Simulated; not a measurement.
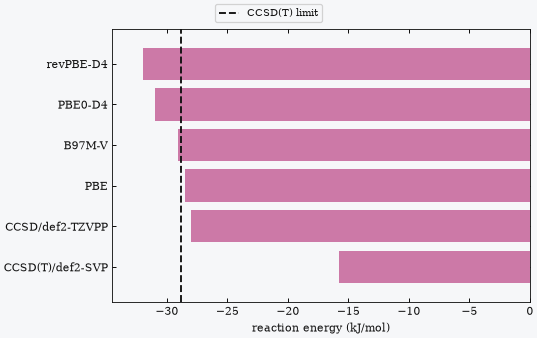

Electronic reaction energy of C₄H₉F (CCC(C)F) + SiN₂H₆S (N[SiH](N)S) → CH₈N₂SSi (C[Si](N)(N)S) + C₃H₇F (CCCF) (SMILES in brackets) at several levels (functionals in def2-TZVPP unless a basis is named), isolated molecules at PBE0-D4 triple-zeta geometries, minima by their frequencies, no zero-point or thermal terms. The line is frozen-core CCSD(T) at the basis limit (MP2 extrapolated from triple and quadruple zeta, plus CCSD(T) less MP2 in a smaller set). No dispersion term is added to PBE. The distance of CCSD/def2-TZVPP and CCSD(T)/def2-SVP to the limit includes basis error.

### What range do the values span, the line included?

From −32.0 kJ/mol (revPBE-D4) to −15.7 kJ/mol (CCSD(T)/def2-SVP).

### Give the values.

```
           level  kJ/mol  less CCSD(T) limit
       revPBE-D4   −32.0                −3.1
         PBE0-D4   −31.0                −2.2
          B97M-V   −29.1                −0.3
             PBE   −28.5                 0.3
 CCSD/def2-TZVPP   −28.0                 0.8
CCSD(T)/def2-SVP   −15.7                13.1
   CCSD(T) limit   −28.8                 0.0
```

Note: one conformer of each flexible molecule.
